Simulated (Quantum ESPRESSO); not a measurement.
# Band structure of Hf₂CO₂

A single layer of Hf₂CO₂ with a hexagonal cell, 4.6 Å from its lowest to its highest nuclei, with a = 3.270 Å in the plane. The bands below were computed with PBE and spin–orbit coupling in Quantum ESPRESSO (a plane-wave cutoff of 1007 eV). Dots are the computed points. Zero is the top of the valence band.

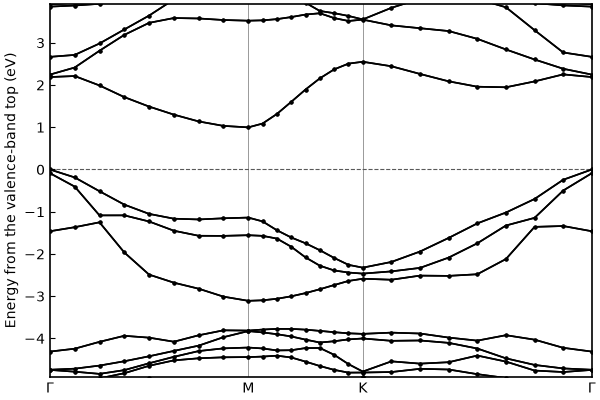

On the lines shown, the highest filled state is at Γ, the lowest empty one at M. That makes an indirect gap of 1.00 eV. Vertical transitions start at 2.14 eV, at M. The top valence bands (3 of them) reach down to −3.1 eV. Gaps from PBE tend to fall short of measured ones, often by a third or more.

| point | highest filled (eV) | lowest empty (eV) | difference (eV) |
| --- | --- | --- | --- |
| Γ | 0.00 | 2.19 | 2.19 |
| M | −1.14 | 1.00 | 2.14 |
| K | −2.32 | 2.55 | 4.87 |

Measured cost of this study's runs, whether or not they are used above (Quantum ESPRESSO's pw.x, PBE, spin-orbit, Hf2CO2, 5 atoms, cutoff 74 Ry), all on 8 MPI ranks of Arm Neoverse V2, shared host:

| run | k-mesh | wall time |
| --- | --- | --- |
| SCF | 12×12×1 | 2.8 min |
| bands at fixed density | – | 55 s |

Each time is that of one step. Some steps read the files of earlier runs, which need not all be listed here.

[This study's Quantum ESPRESSO runs used version 7.5.]
